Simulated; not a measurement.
# Where in k electrons pass: Rh(111) / 1 x (1 Ru(0001), 1 Rh(111)) / Rh(111)

Electrons pass Rh(111) / 1 x (1 Ru(0001), 1 Rh(111)) / Rh(111) along the stacking direction (PBE). Each point is one wave vector in the plane, which is kept on the way through; one spin is counted, at 0.01 eV from the Fermi level. The mesh has 32 × 32 points. All parts share one lattice in the plane, so those that would have another are stretched or squeezed there. The atoms stand where they were built, without relaxation.

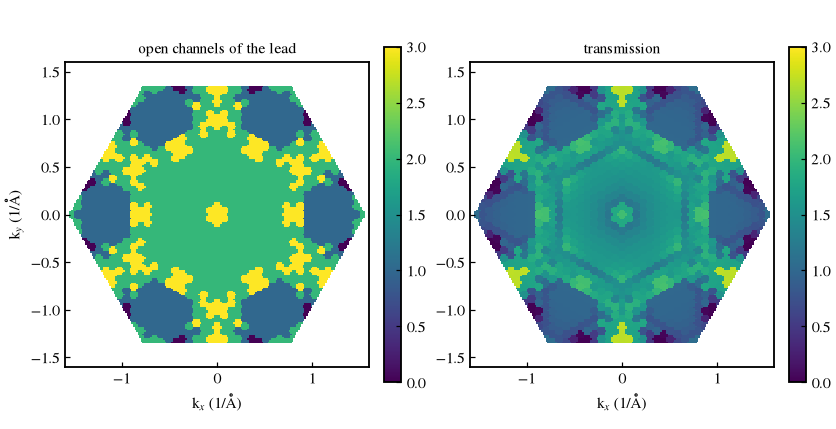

Averaged over the zone the lead offers 1.79 channels a cell and 1.3 pass, 75 %.

Unless a measurement is named, the values are calculated.

Measured cost: 1.8 min on 4 threads of Arm Neoverse V1, shared host (SCF and transmission, PBE, RuRh8, 9 atoms, k-mesh 16×16×2, cutoff 420 eV).
